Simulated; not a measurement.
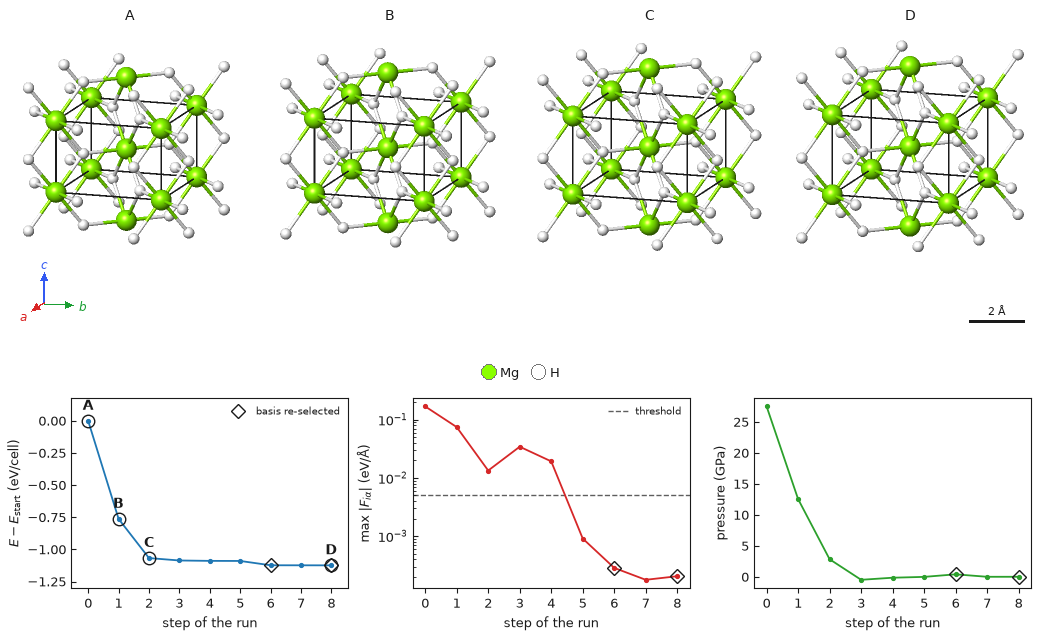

Frames of a relaxation of a crystal of MgH2 (built on the rutile type), marked on the history of the run. A ball-and-stick model of the cell of the calculation, seen slightly off an axis.

Theory: DFT, PBE, plane waves, PAW.

Input
```yaml
crystal:
  lattice:
    - [4.08843469, 0.0, 0.0]
    - [0.0, 4.08843469, 0.0]
    - [0.0, 0.0, 2.6983668954]
  atoms:
    - { symbol: Mg, position: [0.0, 0.0, 0.0] }
    - { symbol: Mg, position: [0.5, 0.5, 0.5] }
    - { symbol: H, position: [0.305, 0.305, 0.0] }
    - { symbol: H, position: [0.195, 0.805, 0.5] }
    - { symbol: H, position: [0.805, 0.195, 0.5] }
    - { symbol: H, position: [0.695, 0.695, 0.0] }
kpoints:
  mp_grid: { grid: [6, 6, 8] }
hamiltonian:
  xc: pbe
scf:
  occupations: { method: fermi_dirac, width: 0.02 }
relax:
  f_tol: 0.005
  cell: {}
```

Command:
```bash
dft run input.yaml --threads 2 --pin off --max-ram 20275MiB --backend cpu --events-out ev --progress --plain --runs-dir out
```

### What happens along the run?

The atoms keep their places relative to the cell (all moves are under 0.005 Å). Cell: a = b 4.088 → 4.516 Å (+10.5 %), c 2.698 → 3.013 Å (+11.6 %). Volume +36.2 %. Some distances before and after: Mg1–Mg1 2.698 → 3.013 Å, Mg1–H4 1.758 → 1.957 Å, Mg1–H3 1.763 → 1.944 Å. The space group stays P4_2/mnm (No. 136). After 6 accepted moves (8 points after the start) the energy has fallen by 1.124 eV per cell of the calculation. Largest force component: 0.17 eV/Å at the start, 0.0002 eV/Å at the end. The pressure goes from 27.51 to 0.03 GPa. The SCF was repeated twice at an unchanged geometry on a basis and grid sized afresh for the cell, which shifted the energy by 33.5 meV per cell of the calculation at most. Energy changes below include the shifts from bases selected anew. From step 0 to 1: volume +13.9 %, energy −0.762 eV per cell of the calculation. From step 1 to 2: volume +13.3 %, energy −0.305 eV per cell of the calculation. From step 2 to 8: volume +5.6 %, energy −56.6 meV per cell of the calculation.

| step | E − E(0), meV/atom | largest force component, eV/Å | pressure, GPa | volume, Å³/atom | note |
| --- | --- | --- | --- | --- | --- |
| 0 | 0.00 | 0.1697 | 27.51 | 7.517 |  |
| 1 | -127.05 | 0.0749 | 12.56 | 8.559 |  |
| 2 | -177.82 | 0.0134 | 2.85 | 9.695 |  |
| 3 | -180.95 | 0.0345 | -0.46 | 10.224 |  |
| 4 | -181.47 | 0.0193 | -0.13 | 10.190 |  |
| 5 | -181.56 | 0.0009 | 0.01 | 10.160 |  |
| 6 | -187.15 | 0.0003 | 0.42 | 10.160 | same geometry, new basis |
| 7 | -187.19 | 0.0002 | 0.02 | 10.241 |  |
| 8 | -187.26 | 0.0002 | 0.03 | 10.241 | same geometry, new basis |

Time and hardware: the PBE relaxation behind this (6 atoms in its input) needed 5.7 s on 2 threads of AMD EPYC 7R13 (Zen 3), with a peak memory of 0.57 GiB. The host was shared with other jobs. The program was a development build.
